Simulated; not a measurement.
# AgBr (silver bromide): CCSD(T)/def2-TZVPPD (core potential)

Aim: the electronic atomisation energy of AgBr (silver bromide) at CCSD(T)/def2-TZVPPD (core potential), from 3 runs. 

The calculation is run with an electronic-structure code.

## Step 1: The structure to begin with

AgBr has 2 atoms, charge 0, and is taken as a singlet. As SMILES, `[Br][Ag]`. Geometry: relaxed at PBE0-D4/def2-TZVP.

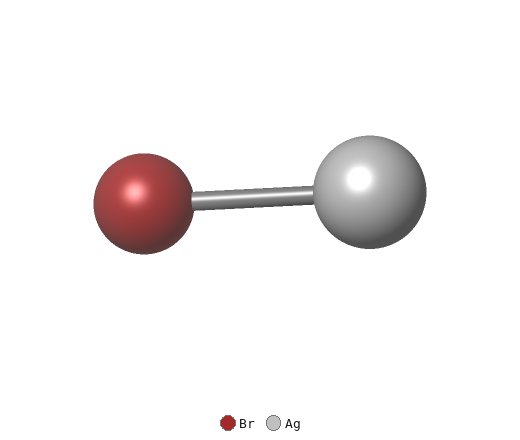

The structure, seen from a chosen angle (bromine red, silver light grey).

## Step 2: A single-point energy at CCSD(T)/def2-TZVPPD (core potential)

The input, molecule.yaml:

```yaml
crystal:
  periodic: [false, false, false]
  atoms:
    - {symbol: Br, position_ang: [1.040000, -0.393400, 0.519100]}
    - {symbol: Ag, position_ang: [-1.010500, 0.333200, -0.515000]}
basis:
  gaussian:
    orbitals: def2-TZVPPD.json
correlation:
  method: ccsd_t
  frozen_orbitals: {Ag: 0, Br: 9}
accuracy: high
scf:
  omitted_lower_state_checks: [cluster_reference, increment]
```

The basis set def2-TZVPPD is read from a file made from the Basis Set Exchange's data (not shown).

The run is started by

```console
dft run molecule.yaml --threads 1 --pin off --max-ram 3480MiB --events-out events.jsonl --progress --plain --runs-dir runs
```

The log of the run, cut to the lines that bear on the results:

```text
Warning: RAYON_NUM_THREADS=1 ignored (pool sized by the plan → 1); use --threads N
Functional definition: HF
  name "HF"
[...]
1505 factors; integrals over basis functions are off by at most 4.1e-9 eV
[...]
mean field -73976.59547043 eV, -2718.5897404011 hartree, gradient 4.2e-8 eV, S^2 0.000000; 0 other end points of the search recorded, 0 dependent functions left out
9 core orbitals not correlated: weight in the atoms' cores, before any rotation towards them, 1.000 or more for the frozen orbitals, at most 0.000 for the correlated occupied ones
reference -73976.59547043 eV, -2718.5897404011 hartree; 18, 18 occupied and 86, 86 virtual orbitals, 1505 factors
second order -25.46014232 eV of doubles, -0.00000000 eV of singles
cycle   1  -24.11305745 eV  change     1.3e0 eV  update   1.1e-1
[...]
cycle  23  -24.71676299 eV  change    2.0e-9 eV  update   1.7e-9
perturbative correction -0.77331673 eV, -0.0284188656 hartree
Total energy: -74002.08555015 eV, -2719.5264835530 hartree
Checks for a lower state left out: cluster_reference, increment
```

It took 19 s on 1 thread of Arm Neoverse V1, shared host; peak memory 0.62 GiB.

## Step 3: The Ag atom, same level

The input, run.yaml:

```yaml
crystal:
  periodic: [false, false, false]
  atoms:
    - {symbol: Ag, position_ang: [0.000000, 0.000000, 0.000000]}
basis:
  gaussian: {orbitals: def2-TZVPPD.json}
magnetization: {spin_polarized: true, initial_magnetization: 1}
correlation: {method: ccsd_t, frozen_orbitals: {Ag: 0}}
accuracy: high
scf: {omitted_lower_state_checks: [cluster_reference, increment]}
```

The basis set def2-TZVPPD is read from a file made from the Basis Set Exchange's data (not shown).

Run the same way, it converges to -146.75782 Eh (log not shown).

## Step 4: The Br atom, same level

The input, molecule.yaml:

```yaml
crystal:
  periodic: [false, false, false]
  atoms:
    - {symbol: Br, position_ang: [0.000000, 0.000000, 0.000000]}
basis:
  gaussian:
    orbitals: def2-TZVPPD.json
scf:
  omitted_lower_state_checks: [cluster_reference, increment]
magnetization:
  spin_polarized: true
  initial_magnetization: 1
accuracy: high
correlation:
  method: ccsd_t
  frozen_orbitals: {Br: 9}
```

The basis set def2-TZVPPD is read from a file made from the Basis Set Exchange's data (not shown).

Run the same way, it converges to -2572.66318 Eh (log not shown).

## Step 5: Results

Level: CCSD(T)/def2-TZVPPD (core potential), 9 core orbitals frozen.

| quantity | value |
| --- | --- |
| molecule: total energy | -2719.52648 Eh |
| molecule: correlation energy (9 core orbitals frozen) | -936.7 mEh |
| molecule: (T) correction | -28.42 mEh |
| molecule: T1 diagnostic | 0.016 |
| Ag atom: total energy | -146.75782 Eh |
| Ag atom: correlation energy | -640.9 mEh |
| Ag atom: (T) correction | -17.73 mEh |
| Ag atom: ⟨S²⟩ | 0.752 |
| Ag atom: T1 diagnostic | 0.015 |
| Br atom: total energy | -2572.66318 Eh |
| Br atom: correlation energy (9 core orbitals frozen) | -264.7 mEh |
| Br atom: (T) correction | -6.87 mEh |
| Br atom: ⟨S²⟩ | 0.759 |
| Br atom: T1 diagnostic | 0.005 |
| electronic atomisation energy | 2.870 eV |

Taking the molecule apart into free atoms costs 2.87 eV (66 kcal/mol), before zero-point energy and without spin-orbit coupling. The triples (molecule) make up 3.0 % of the correlation energy. The triples (Ag atom) make up 2.8 % of the correlation energy. The triples (Br atom) make up 2.6 % of the correlation energy.
